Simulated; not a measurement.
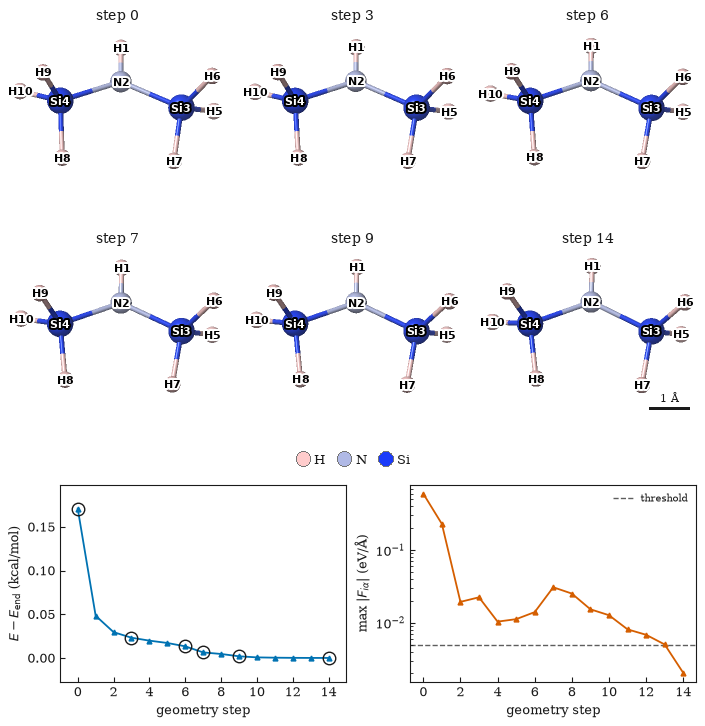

Frames of a relaxation of Si2NH7, marked on the history of the run. Style: ball-and-stick. Shown from a free direction.

These are results of an electronic-structure code, RKS PBE0-D4/def2-TZVP, not measurements.

The input:
```yaml
crystal:
  periodic: [false, false, false]
  atoms:
    - {symbol: H, position_ang: [0.555793, -0.371409, 0.547658]}
    - {symbol: N, position_ang: [0.623265, -1.388980, 0.607318]}
    - {symbol: Si, position_ang: [0.680088, -2.037180, 2.197093]}
    - {symbol: Si, position_ang: [0.490639, -2.214300, -0.894724]}
    - {symbol: H, position_ang: [1.706699, -1.332372, 3.015257]}
    - {symbol: H, position_ang: [-0.611549, -1.919068, 2.934317]}
    - {symbol: H, position_ang: [1.026044, -3.479012, 2.098344]}
    - {symbol: H, position_ang: [1.083169, -3.569557, -0.746161]}
    - {symbol: H, position_ang: [-0.911569, -2.382571, -1.374711]}
    - {symbol: H, position_ang: [1.224456, -1.458048, -1.947002]}
basis:
  gaussian: {orbitals: def2-TZVP}
hamiltonian: {xc: pbe0, dispersion: d4}
relax: {f_tol: 0.005, max_steps: 200}
```

Run as
```bash
dft run in.yaml --threads 4 --pin off --events-out ev --progress --plain --max-ram 66560MiB --backend cpu
```

Describe the path.

The largest move after the best rigid fit is that of H1, 0.24 Å. Largest moves by element: H 0.24 Å, N 0.12 Å, Si 0.03 Å. Near-neighbour distances that change, for instance: H1–N2 1.022 → 1.011 Å, N2–Si3 1.718 → 1.726 Å. After 14 geometry steps the energy has fallen by 0.17 kcal/mol. Largest force component: 0.6 eV/Å at the start, 0.002 eV/Å at the end. From step 0 to 3: H atoms move most (0.03 Å), energy −0.15 kcal/mol. From step 3 to 6: H1 moves most (0.05 Å), energy −0.01 kcal/mol. From step 6 to 7: H9 moves most (0.07 Å), energy −0.01 kcal/mol. From step 7 to 9: H10 moves most (0.04 Å), energy 0.00 kcal/mol. From step 9 to 14: H9 moves most (0.06 Å), energy 0.00 kcal/mol.

Cost: the PBE0-D4/def2-TZVP relaxation behind this (10 atoms in its input) took 20 s of wall time on 4 threads of AMD EPYC 7R13. The host was shared, so the time is rough. The program was a development build.
